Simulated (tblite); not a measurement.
**Geometry relaxation, with input and output: C7H17AlN2 (part 1 of 3)**

System: C7H17AlN2.
Method: GFN2-xTB geometry optimisation, gas phase (tblite 0.8.0).

It belongs to a series of runs on one base structure; here: H on C replaced by CH=NMe.

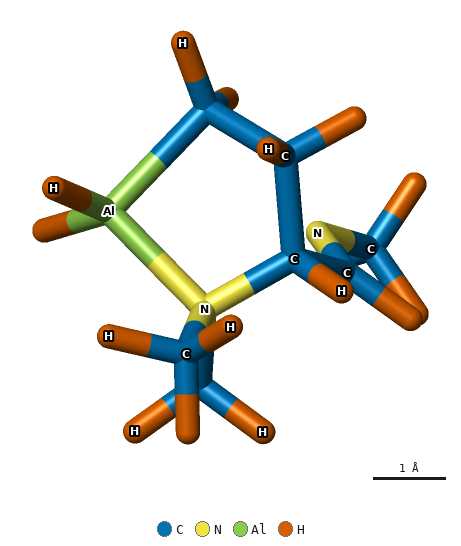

*The starting structure (stick view, seen at a tilt). Sticks mark near contacts.*

Bond lengths as drawn: Al–C 2.00 Å, Al–H 1.55 to 1.59 Å, Al–N 1.92 Å, C–C 1.47 to 1.51 Å, C–H 1.09 to 1.13 Å and C–N 1.29 to 1.46 Å.

### The input
```
{"job": {"kind": "relax", "xc": "GFN2-xTB", "basis": "xTB"}, "charge": 0, "multiplicity": 1}
C      3.363000    -0.418700    -0.471400
N      1.993900     0.044700    -0.378900
C      1.271900    -0.332300     0.619800
C     -0.152100     0.130200     0.750300
C     -0.248800     1.596500     0.748700
C     -0.111100     2.136000    -0.656200
Al    -1.375800     0.841300    -1.507000
N     -1.059200    -0.494300    -0.157500
C     -0.474500    -1.712500    -0.723200
C     -2.326700    -0.872900     0.411900
H      3.476800    -1.313200     0.176400
H      4.016700     0.402300    -0.162400
H      3.575600    -0.735600    -1.492800
H      1.701400    -0.994800     1.365000
H     -0.462300    -0.206300     1.776700
H     -1.232000     1.896400     1.183100
H      0.578800     2.029900     1.359400
H     -0.554700     3.144000    -0.703900
H      0.908100     2.072400    -1.063200
H     -0.950700     0.397400    -2.935000
H     -2.842200     1.433700    -1.356500
H     -0.179800    -2.365100     0.121800
H      0.372200    -1.482900    -1.399600
H     -1.246800    -2.276200    -1.300400
H     -2.374600    -1.971800     0.429100
H     -3.137600    -0.538300    -0.302700
H     -2.549200    -0.383400     1.368400
```

The first line tells a small driver script what to run in tblite; the rest is the geometry in Å.

Run as:
```bash
OMP_NUM_THREADS=1 python <driver script> task.json out
```

### Output
```
step      E/eV     max force
  0    -830.41719    3.427
  1    -830.80992    2.665
  2    -830.97639    1.166
  3    -831.09169    0.672
  4    -831.19402    0.561
  5    -831.22551    0.467
  6    -831.25679    0.349
  7    -831.27873    0.339
  8    -831.29925    0.250
  9    -831.31476    0.298
 10    -831.32829    0.320
 11    -831.34109    0.292
 12    -831.35436    0.229
 13    -831.36659    0.272
 14    -831.37634    0.210
 15    -831.38361    0.164
 16    -831.38963    0.155
 17    -831.39613    0.175
 18    -831.40395    0.208
 19    -831.41255    0.310
 20    -831.42139    0.318
 21    -831.43060    0.233
 22    -831.44054    0.217
 23    -831.45049    0.216
 24    -831.45856    0.254
 25    -831.46407    0.204
 26    -831.46825    0.136
 27    -831.47254    0.151
 28    -831.47800    0.175
 29    -831.48474    0.216
 30    -831.49188    0.173
 31    -831.49855    0.159
 32    -831.50459    0.143
 33    -831.51059    0.163
 34    -831.51706    0.171
 35    -831.51914    0.353
 36    -831.52837    0.187
 37    -831.53346    0.167
 38    -831.54333    0.140
 39    -831.54701    0.131
 40    -831.55358    0.174
 41    -831.55750    0.192
 42    -831.56179    0.167
 43    -831.56519    0.129
 44    -831.56760    0.151
 45    -831.56979    0.119
 46    -831.57166    0.079
 47    -831.57371    0.063
 48    -831.57476    0.066
 49    -831.57637    0.086
 50    -831.57776    0.083
 51    -831.57960    0.118
 52    -831.58184    0.138
 53    -831.58489    0.131
 54    -831.58862    0.169
 55    -831.59277    0.188
 56    -831.59696    0.161
 57    -831.60126    0.161
 58    -831.60621    0.147
 59    -831.61205    0.136
 60    -831.61760    0.124
 61    -831.62170    0.119
 62    -831.62310    0.292
 63    -831.62728    0.175
 64    -831.63065    0.124
 65    -831.63755    0.088
 66    -831.64037    0.105
 67    -831.64407    0.114
 68    -831.64747    0.117
 69    -831.65134    0.109
 70    -831.65473    0.136
 71    -831.65703    0.185
 72    -831.65977    0.132
 73    -831.66290    0.110
 74    -831.66683    0.160
 75    -831.67163    0.220
 76    -831.67788    0.228
 77    -831.68622    0.213
 78    -831.69535    0.246
 79    -831.70060    0.275
 80    -831.70786    0.332
 81    -831.71568    0.188
 82    -831.72579    0.141
 83    -831.73064    0.181
 84    -831.73637    0.228
 85    -831.74323    0.196
 86    -831.75177    0.190
 87    -831.75811    0.258
 88    -831.76301    0.260
 89    -831.76829    0.155
 90    -831.77392    0.099
 91    -831.77844    0.126
 92    -831.78440    0.141
 93    -831.78895    0.137
 94    -831.79418    0.120
 95    -831.79979    0.124
 96    -831.80636    0.181
 97    -831.81293    0.164
 98    -831.82078    0.194
 99    -831.82836    0.179
100    -831.83613    0.177
101    -831.84587    0.247
102    -831.86099    0.278
103    -831.87066    0.385
104    -831.87952    0.491
105    -831.89623    0.233
106    -831.91019    0.225
107    -831.92254    0.290
108    -831.93533    0.473
109    -831.95072    0.292
110    -831.96907    0.283
111    -831.97990    0.306
112    -831.99204    0.262
113    -832.00243    0.226
114    -832.00828    0.133
115    -832.01442    0.115
116    -832.01866    0.134
117    -832.02320    0.153
118    -832.02778    0.186
119    -832.03256    0.160
120    -832.03729    0.134
121    -832.04192    0.145
122    -832.04593    0.115
123    -832.04908    0.097
124    -832.05191    0.099
125    -832.05530    0.144
126    -832.05977    0.170
127    -832.06478    0.123
128    -832.06975    0.136
129    -832.07466    0.131
130    -832.07936    0.133
131    -832.08304    0.108
132    -832.08552    0.113
133    -832.08747    0.086
134    -832.08941    0.115
135    -832.09149    0.092
136    -832.09325    0.081
137    -832.09511    0.083
138    -832.09704    0.112
139    -832.09908    0.116
140    -832.10086    0.116
141    -832.10246    0.098
142    -832.10416    0.107
143    -832.10659    0.126
144    -832.10956    0.093
145    -832.11263    0.134
146    -832.11536    0.131
147    -832.11792    0.129
148    -832.12063    0.133
149    -832.12359    0.142
150    -832.12562    0.108
151    -832.12718    0.098
152    -832.12833    0.074
153    -832.12968    0.071
154    -832.13076    0.065
155    -832.13256    0.076
156    -832.13411    0.073
157    -832.13576    0.080
158    -832.13749    0.104
159    -832.13915    0.081
160    -832.14082    0.096
161    -832.14252    0.088
162    -832.14439    0.095
163    -832.14635    0.111
164    -832.14822    0.086
165    -832.15050    0.110
166    -832.15258    0.108
167    -832.15429    0.098
168    -832.15528    0.109
169    -832.15677    0.076
170    -832.15809    0.065
171    -832.15970    0.069
172    -832.16151    0.083
173    -832.16304    0.069
174    -832.16442    0.061
175    -832.16569    0.056
176    -832.16683    0.062
177    -832.16788    0.067
178    -832.16885    0.062
179    -832.16972    0.061
180    -832.17054    0.064
181    -832.17129    0.070
182    -832.17200    0.062
183    -832.17262    0.049
184    -832.17314    0.044
185    -832.17365    0.042
186    -832.17399    0.027
187    -832.17420    0.029
188    -832.17435    0.026
189    -832.17447    0.020
190    -832.17458    0.018
191    -832.17466    0.022
192    -832.17473    0.021
193    -832.17481    0.016
194    -832.17489    0.015
195    -832.17499    0.023
196    -832.17508    0.027
197    -832.17516    0.025
198    -832.17526    0.020
199    -832.17538    0.019
200    -832.17548    0.018
201    -832.17555    0.016
202    -832.17560    0.016
203    -832.17567    0.016
204    -832.17575    0.017
205    -832.17582    0.019
206    -832.17588    0.014
207    -832.17593    0.014
208    -832.17597    0.011
209    -832.17601    0.008
```

### Trajectory as extended XYZ (Å, eV, eV/Å), 18 of the 210 frames kept, from step=0 to step=209
```
27
Properties=species:S:1:pos:R:3:forces:R:3 step=0 energy=-830.41719
C     3.3630   -0.4187   -0.4714   -0.8780  -0.4190   0.4710
N     1.9939    0.0447   -0.3789   -0.6670  -0.6930   1.4210
C     1.2719   -0.3323    0.6198    1.4690   0.9940  -2.4660
C    -0.1521    0.1302    0.7503    0.7530  -1.7120   2.8720
C    -0.2488    1.5965    0.7487    0.5770   2.3310   0.5340
C    -0.1111    2.1360   -0.6562   -0.9980  -0.3700  -1.1630
Al   -1.3758    0.8413   -1.5070   -0.2800   1.8010  -1.8400
N    -1.0592   -0.4943   -0.1575    0.0910  -1.0710  -1.2170
C    -0.4745   -1.7125   -0.7232   -0.1790  -0.7050  -0.3340
C    -2.3267   -0.8729    0.4119   -1.4580  -0.0340  -0.4800
H     3.4768   -1.3132    0.1764    0.4150   0.3950  -0.0090
H     4.0167    0.4023   -0.1624   -0.0160  -0.2740  -0.1580
H     3.5756   -0.7356   -1.4928   -0.0490   0.3490  -0.0010
H     1.7014   -0.9948    1.3650   -0.0860  -0.1680   0.4390
H    -0.4623   -0.2063    1.7767    0.2700  -0.0600  -0.1430
H    -1.2320    1.8964    1.1831    0.5790  -0.0640  -0.2370
H     0.5788    2.0299    1.3594   -0.6190  -0.2990   0.2680
H    -0.5547    3.1440   -0.7039    0.7680  -0.0130   0.0470
H     0.9081    2.0724   -1.0632   -0.1770   0.5950   0.5690
H    -0.9507    0.3974   -2.9350   -0.1180  -0.5420   0.0740
H    -2.8422    1.4337   -1.3565   -0.0590  -0.4140   0.1630
H    -0.1798   -2.3651    0.1218    0.2420   0.0730  -0.4450
H     0.3722   -1.4829   -1.3996   -0.5030  -0.0950   0.4290
H    -1.2468   -2.2762   -1.3004    0.5360   0.5650   0.1130
H    -2.3746   -1.9718    0.4291   -0.3040   0.3690   0.7370
H    -3.1376   -0.5383   -0.3027    0.5000  -0.1920   0.5240
H    -2.5492   -0.3834    1.3684    0.1900  -0.3440  -0.1670
27
Properties=species:S:1:pos:R:3:forces:R:3 step=12 energy=-831.35436
C     3.3483   -0.4326   -0.4553   -0.0060  -0.0190  -0.0140
N     1.9998    0.0135   -0.3500   -0.0130  -0.0110   0.0700
C     1.3019   -0.3441    0.6241   -0.1650   0.0840   0.1110
C    -0.1294    0.0899    0.8135   -0.0760  -0.0920   0.0960
C    -0.2475    1.6316    0.7575    0.0630  -0.1530   0.1040
C    -0.1271    2.1770   -0.6816    0.0050  -0.0660   0.2190
Al   -1.3834    0.9582   -1.6761   -0.0770   0.0820  -0.0440
N    -1.0522   -0.5296   -0.1768    0.0210   0.1000   0.0160
C    -0.4796   -1.7400   -0.7659   -0.0910   0.0830   0.0120
C    -2.3580   -0.8611    0.4143    0.0670   0.0490  -0.0620
H     3.5761   -1.2866    0.1953    0.0380  -0.0010   0.0680
H     4.0092    0.3935   -0.1981    0.0540   0.0720  -0.0410
H     3.5251   -0.7012   -1.4916    0.0850  -0.0310  -0.1420
H     1.7008   -0.9975    1.4252   -0.0100   0.0570  -0.0730
H    -0.4164   -0.2631    1.8192   -0.0160   0.0880  -0.0590
H    -1.2240    1.9144    1.1780    0.1360  -0.1030  -0.1370
H     0.5276    2.0411    1.4224   -0.1290  -0.0100  -0.0620
H    -0.4039    3.2407   -0.6317   -0.0060  -0.0780  -0.0600
H     0.9316    2.1699   -0.9711   -0.0740  -0.0460   0.0170
H    -1.0558    0.1993   -3.0094   -0.0330  -0.0320   0.1580
H    -2.9154    1.3198   -1.4291    0.1700  -0.0850  -0.0720
H    -0.1427   -2.4363    0.0076    0.0090  -0.0600   0.0280
H     0.3581   -1.4781   -1.4083   -0.0490   0.0460  -0.0490
H    -1.2377   -2.2303   -1.3707   -0.0610   0.0340  -0.1250
H    -2.4611   -1.9347    0.5961    0.1050   0.0750   0.1270
H    -3.1413   -0.5612   -0.2875    0.0300  -0.0110   0.0170
H    -2.5229   -0.3260    1.3498    0.0230   0.0260  -0.1030
27
Properties=species:S:1:pos:R:3:forces:R:3 step=25 energy=-831.46407
C     3.3604   -0.4118   -0.4658    0.0070  -0.0210  -0.0110
N     1.9947   -0.0247   -0.3346    0.0230   0.0480  -0.0300
C     1.3167   -0.3636    0.6614    0.0610   0.0160  -0.0570
C    -0.1128    0.0537    0.8466   -0.0230  -0.0340  -0.0670
C    -0.2587    1.5828    0.7994   -0.0350  -0.0060   0.0070
C    -0.1091    2.1134   -0.6375   -0.0140   0.0160   0.0100
Al   -1.3735    0.9216   -1.6839    0.1690   0.0840   0.0780
N    -1.0366   -0.4896   -0.1726   -0.0480  -0.0810  -0.0140
C    -0.5339   -1.6774   -0.8445    0.0110  -0.0800   0.0140
C    -2.3230   -0.7979    0.4361   -0.0630  -0.0370   0.0120
H     3.6570   -1.2062    0.2344    0.0290   0.0300  -0.0040
H     3.9946    0.4630   -0.2972   -0.0890  -0.0320  -0.0290
H     3.5163   -0.7380   -1.4950    0.0190  -0.0240   0.0450
H     1.7378   -0.9799    1.4757    0.0130   0.0300   0.0170
H    -0.4228   -0.3161    1.8333    0.0050  -0.0220   0.0580
H    -1.2656    1.8181    1.1530   -0.0770   0.0270   0.0070
H     0.4411    2.0271    1.5126    0.1120   0.0570  -0.0530
H    -0.3807    3.1782   -0.6147    0.0220  -0.0060   0.0000
H     0.9520    2.0904   -0.9143   -0.0480  -0.0090   0.0140
H    -1.0464    0.0355   -2.9286   -0.0110   0.1110  -0.0390
H    -2.8955    1.2771   -1.5270    0.0150   0.0090   0.0080
H    -0.2287   -2.4472   -0.1282    0.0000  -0.0530   0.0020
H     0.3098   -1.4051   -1.4776   -0.0320  -0.0010   0.0280
H    -1.3252   -2.0713   -1.4833    0.0300   0.0150  -0.0030
H    -2.3430   -1.8173    0.8325    0.0000   0.0150   0.1070
H    -3.1038   -0.6934   -0.3181   -0.0180  -0.0680  -0.0460
H    -2.5413   -0.0952    1.2378   -0.0570   0.0170  -0.0520
27
Properties=species:S:1:pos:R:3:forces:R:3 step=37 energy=-831.53346
C     3.3577   -0.4008   -0.4869   -0.0370  -0.0320  -0.0050
N     1.9709   -0.0730   -0.3877    0.0160   0.0830  -0.0220
C     1.3169   -0.3565    0.6427    0.0110  -0.0740  -0.0360
C    -0.1238    0.0249    0.8482    0.0770   0.0010  -0.0020
C    -0.2650    1.5613    0.8200    0.0160  -0.0130   0.0700
C    -0.0952    2.1040   -0.6077    0.0180   0.0050   0.0800
Al   -1.3273    0.9385   -1.6739   -0.0050  -0.0430  -0.0720
N    -1.0609   -0.5166   -0.1630    0.0520   0.0210   0.0340
C    -0.5705   -1.6943   -0.8616   -0.0080  -0.0120   0.0030
C    -2.3479   -0.8064    0.4541    0.0640   0.0020  -0.0630
H     3.6956   -1.1068    0.2840    0.0070  -0.0010   0.0310
H     3.9491    0.5142   -0.4035   -0.1100   0.0090  -0.0200
H     3.5407   -0.8163   -1.4770   -0.0200  -0.0300  -0.0120
H     1.7818   -0.8956    1.4863   -0.0070   0.0600   0.0770
H    -0.4065   -0.3538    1.8455   -0.0360   0.0130  -0.1130
H    -1.2662    1.8025    1.1874   -0.0390   0.0200  -0.0410
H     0.4475    2.0128    1.5178    0.0570  -0.0860   0.0430
H    -0.3508    3.1711   -0.5833    0.0600   0.0200   0.0150
H     0.9679    2.0514   -0.8656    0.0090   0.0830  -0.0230
H    -0.9688    0.1575   -2.9755    0.0090   0.0110   0.0200
H    -2.8401    1.2901   -1.5078   -0.0830  -0.0380   0.0240
H    -0.3021   -2.5168   -0.1938    0.0140   0.0050   0.1660
H     0.2929   -1.4097   -1.4586    0.0180  -0.0080  -0.0340
H    -1.3514   -2.0393   -1.5361   -0.0540   0.0080  -0.0800
H    -2.3158   -1.7008    1.0862    0.0700   0.0030   0.0170
H    -3.0749   -0.9581   -0.3418   -0.0860  -0.0200  -0.0140
H    -2.6735    0.0429    1.0512   -0.0120   0.0120  -0.0410
```

Cost: the GFN2-xTB geometry optimisation behind this (27 atoms in its input) took 4.2 s of wall time on one thread of Arm Neoverse N1, with a peak memory of 0.19 GiB. The host was shared with other jobs.
